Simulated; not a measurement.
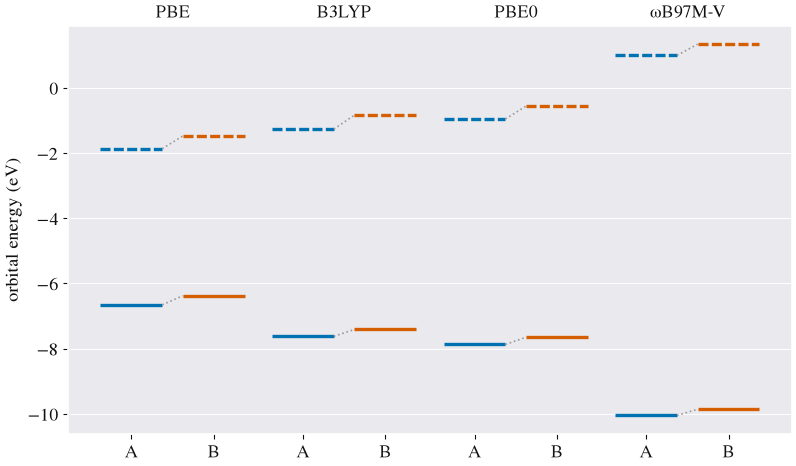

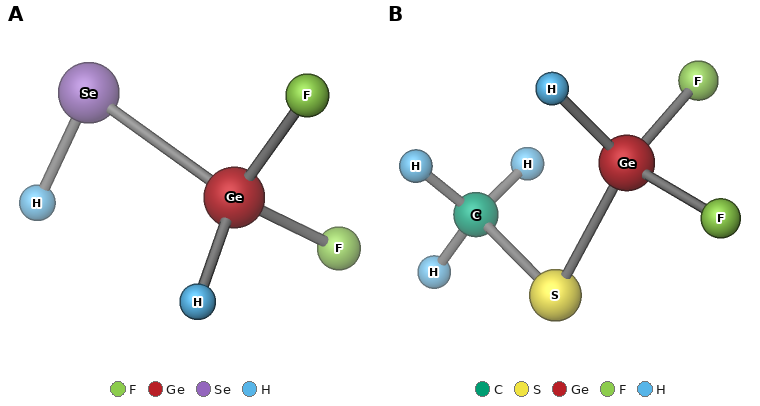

One change: A, GeH₂SeF₂ (SMILES [F][GeH]([F])[SeH]), becomes B, CH₄F₂GeS (SMILES C[S][GeH]([F])[F]). SeH on Ge is replaced by CH₃S (bound through S). HOMO (solid) and LUMO (dashed) computed in def2-TZVPP at PBE0-D4/def2-TZVP geometries, both minima by their frequencies, gas phase. Empty levels above zero depend strongly on the basis.

### What does the change do to HOMO and LUMO?

PBE: the HOMO rises by 0.28 eV, the LUMO rises by 0.39 eV, and the separation goes from 4.79 to 4.90 eV. B3LYP: the HOMO rises by 0.21 eV, the LUMO rises by 0.43 eV, and the separation goes from 6.36 to 6.57 eV. PBE0: the HOMO rises by 0.22 eV, the LUMO rises by 0.39 eV, and the separation goes from 6.92 to 7.09 eV. ωB97M-V: the HOMO rises by 0.19 eV, the LUMO rises by 0.35 eV, and the separation goes from 11.04 to 11.20 eV.

### Do the functionals agree on the effect?

They agree on the direction for both levels; the HOMO shift lies between 0.19 and 0.28 eV and the LUMO shift between 0.35 and 0.43 eV, while the separations themselves differ by up to 6.3 eV between functionals.

Note: one conformer of each flexible molecule.
